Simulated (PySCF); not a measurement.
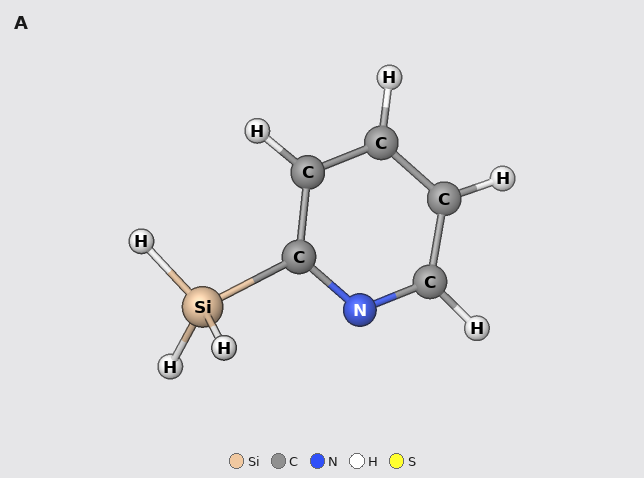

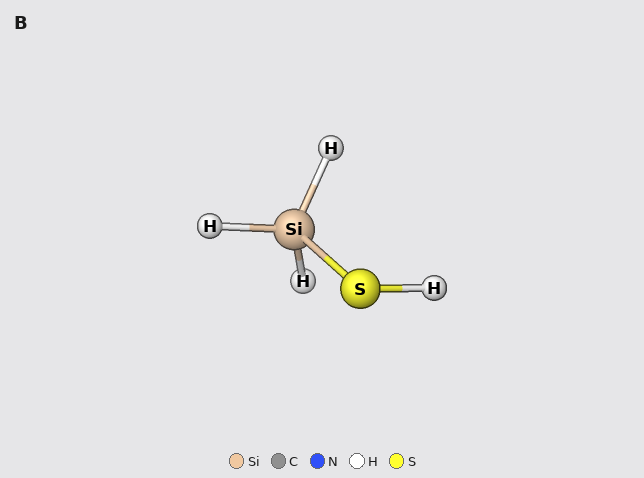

Two related species, optimised with GFN2-xTB; properties computed with PySCF 2.14.0. Both: charge 0, singlet.

Question. Identify both.

Answer. A is C5H7NSi ([SiH3]c1ccccn1), B is H4SSi ([SiH3]S).

Compare them. With PBE0/pcSseg-1: dipole moment (D), HOMO–LUMO gap (eV), HOMO energy (Kohn–Sham orbital) (eV), shielding of Si (ppm), Hirshfeld charge of Si (e), IAO charge of Si (e). With GFN2-xTB: mean Si–H length (Å).

```tsv
quantity	A	B
dipole moment (D)	2.28	1.70
HOMO–LUMO gap (eV)	6.17	7.39
HOMO energy (Kohn–Sham orbital) (eV)	−7.22	−7.35
shielding of Si (ppm)	423.6	409.4
Hirshfeld charge of Si (e)	0.31	0.31
IAO charge of Si (e)	0.61	0.56
mean Si–H length (Å)	1.464	1.455
```

Each is one conformer, and no frequency run is at hand to confirm it as a minimum.

The geometry is semi-empirical. Around Si such bond lengths and angles can be off by a tenth of an ångström or more and by several degrees, and values that hang on the shape move with them.

Cost: 3 timed runs behind this (inputs of 6 to 14 atoms) needed 1.7 to 24 s of wall time each, on one thread (processor not recorded).
